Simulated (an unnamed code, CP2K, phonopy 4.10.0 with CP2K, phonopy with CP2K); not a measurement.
# KBaH3 (Pm-3m): zone-centre modes from displaced atoms, part 3 of 3

Wanted: relaxed cell and Γ modes of KBaH3 (Pm-3m), from more than one program.

unnamed code; DFT LDA, scalar-relativistic, plane waves, PAW (first level; the others are named where they enter).

So far. Step 6 (Linear response in the unnamed code): The lowest optical mode at Γ is imaginary, 420i cm⁻¹. Step 7 (Forces on displaced atoms, CP2K GFN1-xTB): The largest force components lie between 0.0059 and 0.073 eV/Å.

The structure was built from a prototype and need not be the compound's stable phase.

### 8. Force constants by phonopy, CP2K GFN1-xTB

Level of this step: GFN1-xTB tight binding, periodic (phonopy 4.10.0 with CP2K).

Forces over shifts give the constants, symmetry fills in the rest, and the drift of the forces is removed so that the acoustic modes vanish at Γ.

File phonons.py:

```python
import numpy as np
import phonopy

ph = phonopy.load('phonopy_disp.yaml', produce_fc=False, is_nac=False)
f = np.load('forces.npy')
ph.forces = f - f.mean(axis=1, keepdims=True)
ph.produce_force_constants()
ph.symmetrize_force_constants()
ph.run_qpoints([[0, 0, 0]])
print('THz', np.round(ph.qpoints.frequencies[0], 3))
ph.set_irreps([0, 0, 0], degeneracy_tolerance=0.05)
ph.show_irreps()
```

Launch:

```
$ python phonons.py
```

The program printed:

```text
THz [-1.437 -1.437 -1.437 -0.     0.     0.     9.622  9.622  9.622 12.127
 12.127 12.127 25.017 25.017 25.017]

-------------------------------
  Irreducible representations
-------------------------------
q-point: [0. 0. 0.]
Point group: m-3m
Point group at q-point: m-3m

Original rotation matrices:

     1         2         3         4         5         6
 --------  --------  --------  --------  --------  --------
  1  0  0  -1  0  0   0 -1  0   0  1  0  -1  0  0   1  0  0
  0  1  0   0 -1  0   1  0  0  -1  0  0   0 -1  0   0  1  0
  0  0  1   0  0 -1   0  0  1   0  0 -1   0  0  1   0  0 -1

     7         8         9        10        11        12
 --------  --------  --------  --------  --------  --------
  0  1  0   0 -1  0   1  0  0  -1  0  0   0 -1  0   0  1  0
 -1  0  0   1  0  0   0 -1  0   0  1  0  -1  0  0   1  0  0
  0  0  1   0  0 -1   0  0 -1   0  0  1   0  0 -1   0  0  1

    13        14        15        16        17        18
 --------  --------  --------  --------  --------  --------
 -1  0  0   1  0  0   0  1  0   0 -1  0   0  0  1   0  0 -1
  0  1  0   0 -1  0   1  0  0  -1  0  0   1  0  0  -1  0  0
  0  0 -1   0  0  1   0  0 -1   0  0  1   0  1  0   0 -1  0

    19        20        21        22        23        24
 --------  --------  --------  --------  --------  --------
  0  0  1   0  0 -1   0  0  1   0  0 -1   0  0  1   0  0 -1
  0 -1  0   0  1  0  -1  0  0   1  0  0   0  1  0   0 -1  0
  1  0  0  -1  0  0   0 -1  0   0  1  0  -1  0  0   1  0  0

    25        26        27        28        29        30
 --------  --------  --------  --------  --------  --------
  0  0 -1   0  0  1   0  0 -1   0  0  1   0  0 -1   0  0  1
  1  0  0  -1  0  0   0 -1  0   0  1  0  -1  0  0   1  0  0
  0 -1  0   0  1  0  -1  0  0   1  0  0   0  1  0   0 -1  0

    31        32        33        34        35        36
 --------  --------  --------  --------  --------  --------
  0  0 -1   0  0  1   0  1  0   0 -1  0   1  0  0  -1  0  0
[...]
37        38        39        40        41        42
 --------  --------  --------  --------  --------  --------
[...]
43        44        45        46        47        48
 --------  --------  --------  --------  --------  --------
[...]
Transformation matrix:

 1.000  0.000  0.000
 0.000  1.000  0.000
 0.000  0.000  1.000

Rotation matrices after transformation matrix:

     E         i        C4        S4       C4^2       sgh
 --------  --------  --------  --------  --------  --------
[...]
C4        S4       C4^2       sgh       C2        sgd
 --------  --------  --------  --------  --------  --------
[...]
C4^2       sgh       C2        sgd       C3        S6
 --------  --------  --------  --------  --------  --------
[...]
C2        sgd       C3        S6        C4        S4
 --------  --------  --------  --------  --------  --------
[...]
C3        S6        C2        sgd       C3        S6
 --------  --------  --------  --------  --------  --------
[...]
C4        S4        C3        S6        C4        S4
 --------  --------  --------  --------  --------  --------
[...]
0  1  0   0 -1  0   0  0  1   0  0 -1   0  0  1   0  0 -1
  1  0  0  -1  0  0   1  0  0  -1  0  0   0 -1  0   0  1  0

    C3        S6        C2        sgd       C3        S6
 --------  --------  --------  --------  --------  --------
  0 -1  0   0  1  0  -1  0  0   1  0  0   0 -1  0   0  1  0
  0  0  1   0  0 -1   0  0  1   0  0 -1   0  0 -1   0  0  1
 -1  0  0   1  0  0   0  1  0   0 -1  0   1  0  0  -1  0  0

    C2        sgd       C3        S6        C4        S4
 --------  --------  --------  --------  --------  --------
 -1  0  0   1  0  0   0  1  0   0 -1  0   1  0  0  -1  0  0
  0  0 -1   0  0  1   0  0 -1   0  0  1   0  0 -1   0  0  1
  0 -1  0   0  1  0  -1  0  0   1  0  0   0  1  0   0 -1  0

Character table:

  1 (  -1.437): T1u
    ( 3,   0.0) ( 3, 180.0) ( 1,   0.0) ( 1, 180.0) ( 1, 180.0) ( 1,   0.0)
    ( 1,   0.0) ( 1, 180.0) ( 1, 180.0) ( 1,   0.0) ( 1, 180.0) ( 1,   0.0)
    ( 1, 180.0) ( 1,   0.0) ( 1, 180.0) ( 1,   0.0) ( 0,   0.0) ( 0,   0.0)
    ( 1, 180.0) ( 1,   0.0) ( 0,   0.0) ( 0,   0.0) ( 1,   0.0) ( 1, 180.0)
    ( 0,   0.0) ( 0,   0.0) ( 1, 180.0) ( 1,   0.0) ( 0,   0.0) ( 0,   0.0)
    ( 1,   0.0) ( 1, 180.0) ( 0,   0.0) ( 0,   0.0) ( 1,   0.0) ( 1, 180.0)
    ( 0,   0.0) ( 0,   0.0) ( 1, 180.0) ( 1,   0.0) ( 0,   0.0) ( 0,   0.0)
    ( 1, 180.0) ( 1,   0.0) ( 0,   0.0) ( 0,   0.0) ( 1,   0.0) ( 1, 180.0)

  4 (   0.000): T1u
    ( 3,   0.0) ( 3, 180.0) ( 1,   0.0) ( 1, 180.0) ( 1, 180.0) ( 1,   0.0)
    ( 1,   0.0) ( 1, 180.0) ( 1, 180.0) ( 1,   0.0) ( 1, 180.0) ( 1,   0.0)
    ( 1, 180.0) ( 1,   0.0) ( 1, 180.0) ( 1,   0.0) ( 0,   0.0) ( 0,   0.0)
    ( 1, 180.0) ( 1,   0.0) ( 0,   0.0) ( 0,   0.0) ( 1,   0.0) ( 1, 180.0)
    ( 0,   0.0) ( 0,   0.0) ( 1, 180.0) ( 1,   0.0) ( 0,   0.0) ( 0,   0.0)
    ( 1,   0.0) ( 1, 180.0) ( 0,   0.0) ( 0,   0.0) ( 1,   0.0) ( 1, 180.0)
    ( 0,   0.0) ( 0,   0.0) ( 1, 180.0) ( 1,   0.0) ( 0,   0.0) ( 0,   0.0)
    ( 1, 180.0) ( 1,   0.0) ( 0,   0.0) ( 0,   0.0) ( 1,   0.0) ( 1, 180.0)

  7 (   9.622): T1u
[...]
10 (  12.127): T2u
[...]
13 (  25.017): T1u
    ( 3,   0.0) ( 3, 180.0) ( 1,   0.0) ( 1, 180.0) ( 1, 180.0) ( 1,   0.0)
    ( 1,   0.0) ( 1, 180.0) ( 1, 180.0) ( 1,   0.0) ( 1, 180.0) ( 1,   0.0)
    ( 1, 180.0) ( 1,   0.0) ( 1, 180.0) ( 1,   0.0) ( 0,   0.0) ( 0,   0.0)
    ( 1, 180.0) ( 1,   0.0) ( 0,   0.0) ( 0,   0.0) ( 1,   0.0) ( 1, 180.0)
    ( 0,   0.0) ( 0,   0.0) ( 1, 180.0) ( 1,   0.0) ( 0,   0.0) ( 0,   0.0)
    ( 1,   0.0) ( 1, 180.0) ( 0,   0.0) ( 0,   0.0) ( 1,   0.0) ( 1, 180.0)
    ( 0,   0.0) ( 0,   0.0) ( 1, 180.0) ( 1,   0.0) ( 0,   0.0) ( 0,   0.0)
    ( 1, 180.0) ( 1,   0.0) ( 0,   0.0) ( 0,   0.0) ( 1,   0.0) ( 1, 180.0)
```

Numbers from this step:

```yaml
highest_optical_zone_centre_mode_no_lo_to_term: 834.5 cm⁻¹
lowest_optical_zone_centre_mode: -47.92 cm⁻¹
```

No LO-TO term; unit eigenvectors of the mass-weighted matrix. Modes at Γ, with each element's share of the kinetic energy (negative means imaginary):

```
mode  frequency (cm⁻¹)  symmetry  K %  Ba %  H %
   1             -47.9       T1u   77    20    3
   2             -47.9       T1u   77    20    3
   3             -47.9       T1u   77    20    3
   4               0.0       T1u   22    77    2
   5               0.0       T1u   22    77    2
   6               0.0       T1u   22    77    2
   7             321.0       T1u    1     3   96
   8             321.0       T1u    1     3   96
   9             321.0       T1u    1     3   96
  10             404.5       T2u    0     0  100
  11             404.5       T2u    0     0  100
  12             404.5       T2u    0     0  100
  13             834.5       T1u    0     0  100
  14             834.5       T1u    0     0  100
  15             834.5       T1u    0     0  100
```

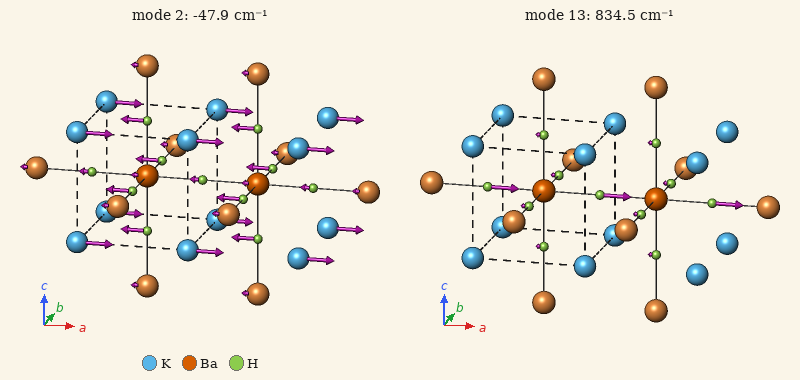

Displacement patterns of modes 2 and 13 at Γ; arrows are exaggerated. 2×1×1 cells are drawn. Some periodic images of atoms are drawn too.

The highest optical mode goes from 1082 cm⁻¹ in the first level to 834 cm⁻¹ in the same cell, which was relaxed with LDA and not with GFN1-xTB.

### 9. Side by side: unnamed-code LDA and CP2K GFN1-xTB

Both runs label their modes, so like is set beside like.

Numbers from this step:

```yaml
root_mean_square_difference: 468.4 cm⁻¹
largest_difference: 824.7 cm⁻¹
```

Optical modes, paired by symmetry label. Frequencies side by side, by row:

```
q (reciprocal lattice)  mode  unnamed LDA (cm⁻¹)  CP2K GFN1-xTB (cm⁻¹)
                 0 0 0     1             -420.2                 404.5
                 0 0 0     2             -420.2                 404.5
                 0 0 0     3             -420.2                 404.5
                 0 0 0     4             -337.2                 -47.9
                 0 0 0     5             -337.2                 -47.9
                 0 0 0     6             -337.2                 -47.9
                 0 0 0    10               91.8                   321
                 0 0 0    11               91.8                   321
                 0 0 0    12               91.8                   321
                 0 0 0    13               1082                 834.5
                 0 0 0    14               1082                 834.5
                 0 0 0    15               1082                 834.5
```

The largest difference on the solved modes is 824.7 cm⁻¹, 76 % of the first level's highest frequency, on a mode that goes from 420i to 404 cm⁻¹.

### 10. All levels side by side

Results are set side by side.

Optical modes at the zone centre, no LO-TO term. Levels:

```
        level  volume (Å³/atom)  highest (cm⁻¹)  median (cm⁻¹)  lowest optical (cm⁻¹)  imaginary modes  CPU time (s)
  unnamed LDA             25.13            1082         -122.7                 -420.2                6          94.5
CP2K GFN1-xTB             25.13           834.5          362.7                  -47.9                3             –
```

The highest mode spans 834.5 to 1082.3 cm⁻¹ over the rows.

### 11. What came out

```json
{
  "space group after relaxation": "Pm-3m",
  "volume per atom": "25.1 Å³",
  "gap on the k-mesh": "1.52 eV",
  "highest and lowest optical mode, unnamed-code LDA": "1082 and -420 cm⁻¹",
  "highest and lowest optical mode, CP2K GFN1-xTB": "834 and -48 cm⁻¹",
  "highest optical zone-centre mode (no LO-TO term) (first level)": "1082 cm⁻¹"
}
```

What this shows: With unnamed-code LDA the optical modes of KBaH3 at the zone centre run from 420i to 1082 cm⁻¹, so the structure is a saddle point at this level. Without the LO-TO term the highest polar mode is the transverse one. In the first level's cell, CP2K GFN1-xTB misses unnamed-code LDA by 43 % of its highest frequency (root mean square). Imaginary modes count as negative numbers here; near zero a small change of the force constants moves a frequency far, so these shares overstate differences in soft modes and another measure could rank the levels otherwise. Run on this crystal but set aside and not shown: SIESTA LDA SZP (a grid too coarse for forces; it missed the first level by 16 % in the root mean square); CP2K LDA DZVP-MOLOPT-SR-GTH (Gaussian sets with semicore s-block shells gave wrong forces in tests; it missed the first level by 2.3 % in the root mean square). Every level has imaginary modes at the zone centre, so this structure is a saddle point. No LO-TO term was added to the displaced-cell results, so polar modes near Γ lack their splitting. Fitted and semiempirical models are trusted only near the systems that they were fitted to. These are harmonic frequencies at zero temperature: anharmonic shifts and linewidths and thermal expansion are left out. Spin-orbit coupling is left out, which can matter for the heavy elements here. The structure is a hypothetical one, built on a prototype.

Wall times in the study that this comes from, which may hold more runs than are used here (KBaH3, 5 atoms), all on 2 threads of Arm Neoverse V2, shared host:

| program | run | level | k-mesh | cutoff | basis | supercell | runs | wall time |
| --- | --- | --- | --- | --- | --- | --- | --- | --- |
| unnamed code | SCF | LDA | 4×4×4 | 420 eV | – | – | 1 | 0.83 s |
| unnamed code | cell relaxation | LDA | 4×4×4 | 420 eV | – | – | 1 | 4.1 s |
| unnamed code | cell relaxation | LDA | 6×6×6 | 420 eV | – | – | 2 | 3.8 to 4.1 s each |
| unnamed code | DFPT phonons | LDA | 6×6×6 | 420 eV | – | – | 1 | 48 s |

[Host names and launcher messages were left out of these logs when they were recorded.]

[Logs are printed without paths, hosts, clocks, repeated set-up lines and the standing remarks that a program may print on its own settings, such as how far it seeks lower states.]

[Hosts, paths, dates, database ids (printed as entryN), source tags and the programs' standing remarks are cut or masked in the printed files.]
